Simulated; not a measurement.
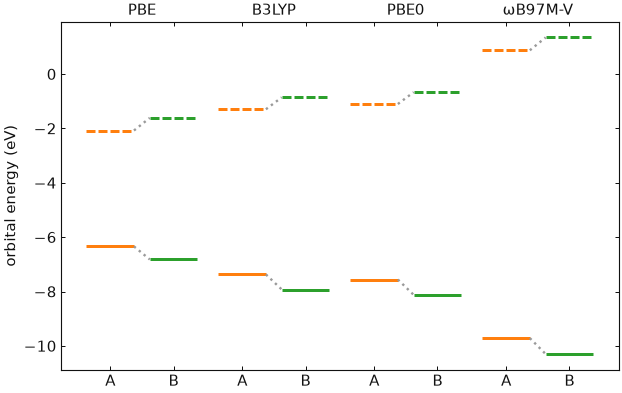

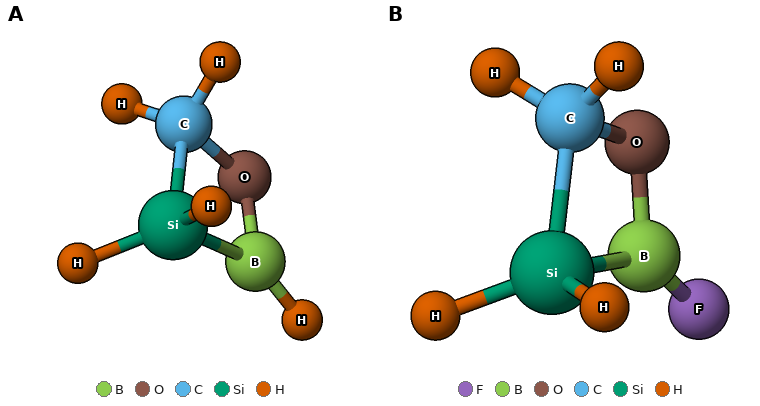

One change: A, CH₅BOSi (SMILES B1OC[SiH2]1), becomes B, CH₄BFOSi (SMILES FB1OC[SiH2]1). H on B is replaced by F. HOMO (solid) and LUMO (dashed) computed in def2-TZVPP at PBE0-D4/def2-TZVP geometries, both minima by their frequencies, gas phase. Empty levels above zero depend strongly on the basis.

> What does the change do to HOMO and LUMO?

PBE: the HOMO falls by 0.48 eV, the LUMO rises by 0.47 eV, and the separation goes from 4.26 to 5.21 eV. B3LYP: the HOMO falls by 0.56 eV, the LUMO rises by 0.44 eV, and the separation goes from 6.08 to 7.07 eV. PBE0: the HOMO falls by 0.57 eV, the LUMO rises by 0.44 eV, and the separation goes from 6.46 to 7.46 eV. ωB97M-V: the HOMO falls by 0.59 eV, the LUMO rises by 0.47 eV, and the separation goes from 10.59 to 11.65 eV.

> Do the functionals agree on the effect?

They agree on the direction for both levels; the HOMO shift lies between −0.59 and −0.48 eV and the LUMO shift between 0.44 and 0.47 eV, while the separations themselves differ by up to 6.4 eV between functionals.
